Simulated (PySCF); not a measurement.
## C$_{5}$H$_{6}$NOPSi: NMR shielding calculation

System: C$_{5}$H$_{6}$NOPSi.
Method: GIAO PW91/3-21G NMR shielding, non-relativistic, gas phase (PySCF 2.14.0).

The geometry comes from this level: GFN2-xTB. It belongs to a series of runs on one base structure; here: PW91/3-21G; grid level 3; aux def2-qzvpp-jkfit. Figures and captions count atoms from 1; the log counts them from 0 in places.

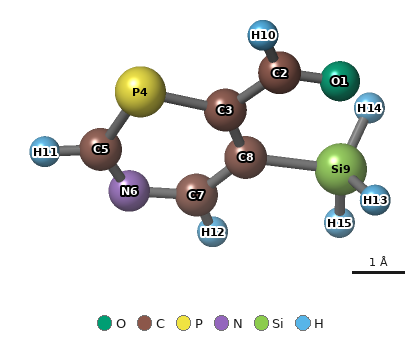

*The structure (ball-and-stick view, seen at a tilt; atoms are numbered from 1 in the order of the input).*

Bond lengths as drawn: C–C 1.39 to 1.45 Å, C–H 1.08 to 1.10 Å, C–N 1.31 to 1.32 Å, C–O 1.21 Å, C–P 1.75 to 1.76 Å, C–Si 1.90 Å and H–Si 1.46 to 1.48 Å.

**Summary**

| quantity | value |
| --- | --- |
| outcome | converged |
| total energy | −949.692510 hartree |
| HOMO | −5.69 eV |
| LUMO | −3.70 eV |
| dipole moment | 1.38 D |
| isotropic shielding, O | −206.4 ppm |
| isotropic shielding, C | 32.1 to 88.6 ppm |
| isotropic shielding, P | 209.5 ppm |
| isotropic shielding, N | −42.3 ppm |
| isotropic shielding, Si | 498.1 ppm |
| hardware | 1 CPU thread, shared host |
| wall time | 18 s |
| peak memory | 0.53 GiB |

**Notes**

Settings chosen away from the usual ones: PW91/3-21G; grid level 3; aux def2-qzvpp-jkfit.

**Input file**
```
{"job": {"kind": "nmr", "xc": "PW91", "basis": "3-21G", "pop": false, "scf": {"aux": "def2-qzvpp-jkfit"}, "grid": 3}, "charge": 0, "multiplicity": 1}
O     -1.768500     1.854618     0.143170
C     -0.617543     1.952302     0.507891
C      0.339645     0.867011     0.401180
P      1.971555     1.162581     0.975564
C      2.621050    -0.420555     0.606090
N      2.006990    -1.441452     0.069595
C      0.734621    -1.407088    -0.285749
C     -0.126758    -0.324984    -0.153283
Si    -1.940561    -0.434815    -0.714104
H     -0.238156     2.890877     0.947456
H      3.665997    -0.596384     0.846199
H      0.366061    -2.329305    -0.716875
H     -2.176523     0.433974    -1.860414
H     -2.835768    -0.377169     0.434742
H     -2.006523    -1.821621    -1.223374
```

The first line tells a small driver script what to run in PySCF; the rest is the geometry in Å.

Run as:
```bash
OMP_NUM_THREADS=1 python <driver script> task.json out
```

**Output**
```
final grid: 195784 points
cycle   1  E = -949.5646350008  dE =  9.163e-01  |g| = 7.686e-01  |ddm| = 4.603e+00
cycle   2  E = -946.7767254160  dE =  2.788e+00  |g| = 2.769e+00  |ddm| = 3.550e+00
cycle   3  E = -949.5478004548  dE = -2.771e+00  |g| = 6.575e-01  |ddm| = 3.380e+00
cycle   4  E = -949.6803764258  dE = -1.326e-01  |g| = 2.035e-01  |ddm| = 1.013e+00
cycle   5  E = -949.6704377645  dE =  9.939e-03  |g| = 2.689e-01  |ddm| = 6.159e-01
cycle   6  E = -949.6917943343  dE = -2.136e-02  |g| = 4.982e-02  |ddm| = 4.012e-01
cycle   7  E = -949.6923771688  dE = -5.828e-04  |g| = 2.070e-02  |ddm| = 9.119e-02
cycle   8  E = -949.6924870906  dE = -1.099e-04  |g| = 8.296e-03  |ddm| = 3.559e-02
cycle   9  E = -949.6925082991  dE = -2.121e-05  |g| = 2.186e-03  |ddm| = 1.318e-02
cycle  10  E = -949.6925094768  dE = -1.178e-06  |g| = 7.344e-04  |ddm| = 3.083e-03
cycle  11  E = -949.6925096442  dE = -1.674e-07  |g| = 1.045e-04  |ddm| = 1.280e-03
cycle  12  E = -949.6925096461  dE = -1.992e-09  |g| = 6.812e-05  |ddm| = 2.268e-04
cycle  13  E = -949.6925096474  dE = -1.296e-09  |g| = 6.887e-06  |ddm| = 8.456e-05
cycle  14  E = -949.6925096475  dE = -2.410e-11  |g| = 2.522e-06  |ddm| = 1.436e-05
converged SCF energy = -949.6925096475

GIAO shielding tensors (ppm)
atom      isotropic    diamagn.    paramagn.     s11        s22        s33       span
  0 O     -206.433     404.145    -610.578   -746.179   -258.953    385.832   1132.011
  1 C       32.073     247.538    -215.464    -27.535     12.540    111.215    138.750
  2 C       52.151     261.787    -209.636    -77.540     50.045    183.947    261.487
  3 P      209.529     967.226    -757.697    -89.220     54.633    663.175    752.395
  4 C       44.300     260.412    -216.112    -93.933     56.916    169.918    263.851
  5 N      -42.347     339.414    -381.761   -382.776    -73.426    329.161    711.937
  6 C       70.931     250.726    -179.795     -1.205     56.203    157.796    159.001
  7 C       88.592     255.432    -166.840     12.042     36.067    217.667    205.624
  8 Si     498.092     879.640    -381.548    437.761    513.128    543.387    105.626
  9 H       22.157      27.577      -5.420     19.521     21.575     25.374      5.853
 10 H       21.576      30.285      -8.709     18.860     19.086     26.781      7.921
 11 H       23.229      31.020      -7.791     18.349     22.675     28.662     10.313
 12 H       28.257      29.825      -1.569     24.339     27.009     33.421      9.082
 13 H       28.257      29.825      -1.568     24.345     27.000     33.425      9.080
 14 H       28.109      30.231      -2.123     23.273     27.436     33.617     10.344
```

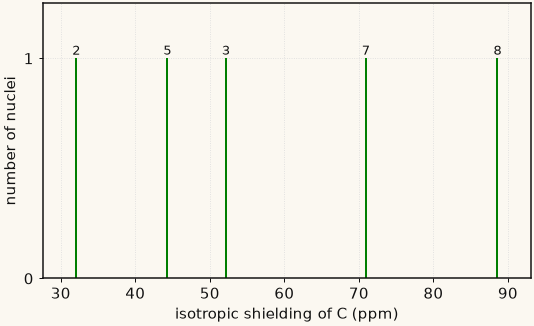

*Isotropic shieldings of the carbon nuclei in this fixed geometry, labelled by atom number; shielding grows to the right, so chemical shift grows to the left.*

The least shielded is C2 (32.1 ppm), the most shielded C8 (88.6 ppm).

Hardware used: one thread of Arm Neoverse V2. The machine was shared with other jobs.
